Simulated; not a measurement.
# Pt/LiF/Al: predicting the conductance of a thicker barrier

Set-up. Plane waves with PAW datasets, PBE. Interfaces are relaxed in a short slab (with D3(BJ) where the barrier is layered), set between ideal electrode layers that go on as semi-infinite leads, and the zero-bias conductance G at 300 K comes from T(E) on a typed mesh. The error is the largest of the program's estimates from energy step, mesh, the leads' potential steps and neutrality; its separate bound for narrow resonances between the energies solved isn't counted and can be far larger. The lower electrode is Pt (fcc 111), the upper Al (fcc 111) and the barrier LiF (rock salt 111), on a net of side 2.878 Å; d is the distance between the electrodes' last planes.

What is known so far:

```tsv
planes in the barrier	d (Å)	G (S/m²)	error (%)	lead step (meV)
5	8.60	2.42e11	14	16
7	10.96	7.19e9	12	16
9	13.32	2.39e8	14	16
11	15.69	8.50e6	12	16
```

Task: A further run has 13 planes, d = 18.05 Å. Fit G ∝ exp(−βd) to the rows shown and predict its conductance.

**Worked fit.** Take y = ln G: 26.21, 22.70, 19.29 and 15.96. The means are d = 12.14 Å and y = 21.04; Σ(Δd Δy) = −40.38 and Σ(Δd)² = 27.92, so the slope is −1.446 Å⁻¹ (β = 1.446 Å⁻¹). At d = 18.05 Å, y = 21.04 − 1.446 × 5.91 = 12.49, or G = 2.67e5 S/m².

**The withheld run.** The run gave 3.12e5 S/m², with an error estimate of 12 % and a lead step of 16 meV. The prediction is 0.857 times that, too low by 14 %. That lies within the runs' own error estimates, carried through the fit.

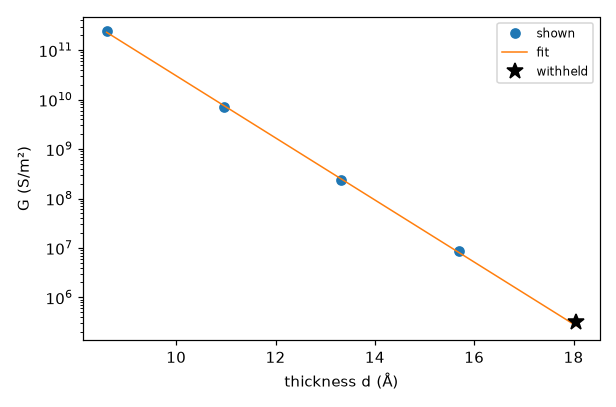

Fit and withheld run.

Caveats: The interfaces are ideal, one cell wide, strained to a common net and relaxed from one registry with their symmetry kept. PBE's gaps are too small, so true decay constants are likely larger where the Fermi level lies deep in a gap. No spin-orbit coupling, phonons, disorder or image charges enter. The rows shown are chosen by tests on error estimates (under 100 to 120 %), lead steps (under 150 meV, though the program warns over 25), intact interfaces and, for fits, a steady trend in the rows shown; the data set holds 414 series of this kind, and not all pass.

Wall times in the study that this comes from, which may hold more runs than are used here (PBE, cutoff 420 eV), all on 4 threads of Intel Xeon Platinum 8559C (Emerald Rapids), shared host:

| run | formula | atoms | k-mesh | wall time |
| --- | --- | --- | --- | --- |
| cell relaxation | Pt | 3 | 18×18×5 | 6.3 s |
| cell relaxation | Al | 3 | 18×18×5 | 1.8 s |
| relaxation of atoms | Li4Al4Pt4F5 | 17 | 12×12×1 | 32 s |
| SCF and transmission | Li2Al8Pt8F3 | 21 | 12×12×1 | 59 s |
| SCF and transmission | Li3Al8Pt8F4 | 23 | 12×12×1 | 63 s |
| SCF and transmission | Li4Al8Pt8F5 | 25 | 12×12×1 | 65 s |
| SCF and transmission | Li5Al8Pt8F6 | 27 | 12×12×1 | 68 s |
| SCF and transmission | Li6Al8Pt8F7 | 29 | 12×12×1 | 73 s |

[Logs are printed without paths, hosts, clocks, repeated set-up lines and the standing remarks that a program may print on its own settings, such as how far it seeks lower states.]
